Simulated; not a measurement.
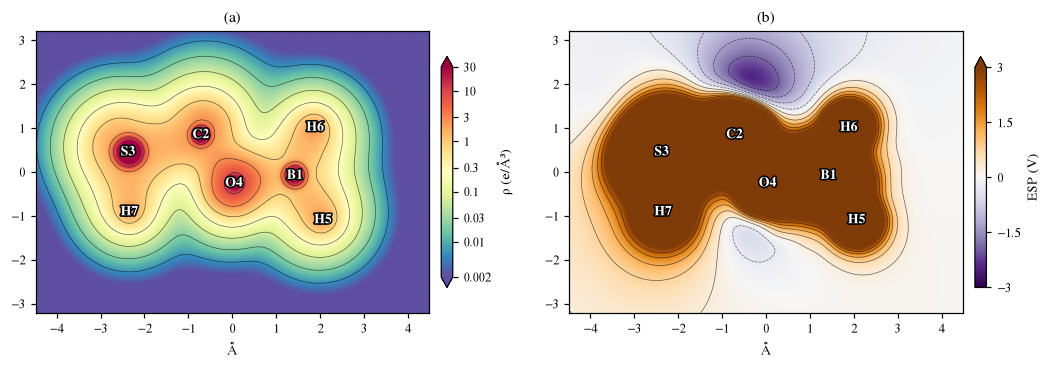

Figure. CH$_{3}$BOS. (a) electron density; (b) electrostatic potential on the molecular plane.

Geometry: PBE0-D4/def2-TZVP.

The calculation used an electronic-structure code, RKS PBE0-D4/def2-TZVPP.

Input

```
crystal:
  periodic: [false, false, false]
  atoms:
    - {symbol: B, position_ang: [-1.173099, 0.633759, 0.462270]}
    - {symbol: C, position_ang: [0.462709, -1.001554, 0.171361]}
    - {symbol: S, position_ang: [1.960883, -1.301014, -0.550607]}
    - {symbol: O, position_ang: [0.041463, 0.249782, -0.069644]}
    - {symbol: H, position_ang: [-1.499396, 1.753591, 0.215454]}
    - {symbol: H, position_ang: [-1.803020, -0.139503, 1.111169]}
    - {symbol: H, position_ang: [2.249805, -0.117010, -1.162201]}
basis:
  gaussian: {orbitals: def2-TZVPP}
hamiltonian: {xc: pbe0, dispersion: d4}
output: {orbitals: {seedname: orbitals}}
```

Run with:

```sh
dft run in.yaml --threads 2 --pin off --events-out ev --progress --plain --max-ram 4352MiB
```

Read the bonding off the picture.

Atoms in the plane: B, C, S, O and H. C–O (1.34 Å): ρ is about 2.4 e/Å³ halfway. B–O (1.38 Å): the density is about 2 e/Å³ at the midpoint. C–S (1.69 Å): the density is about 1.6 e/Å³ at the midpoint. B–H (1.19 Å): ρ is about 1.3 e/Å³ halfway. S–H (1.36 Å): ρ at the midpoint is about 1.5 e/Å³. Outside the dense part of the molecule the potential is most negative (−2.4 V) near C2.

Cost: the PBE0-D4/def2-TZVPP run behind this (7 atoms in its input) took 2.5 s of wall time on 2 threads of Arm Neoverse V2. The host was shared with other jobs. The program was a development build.
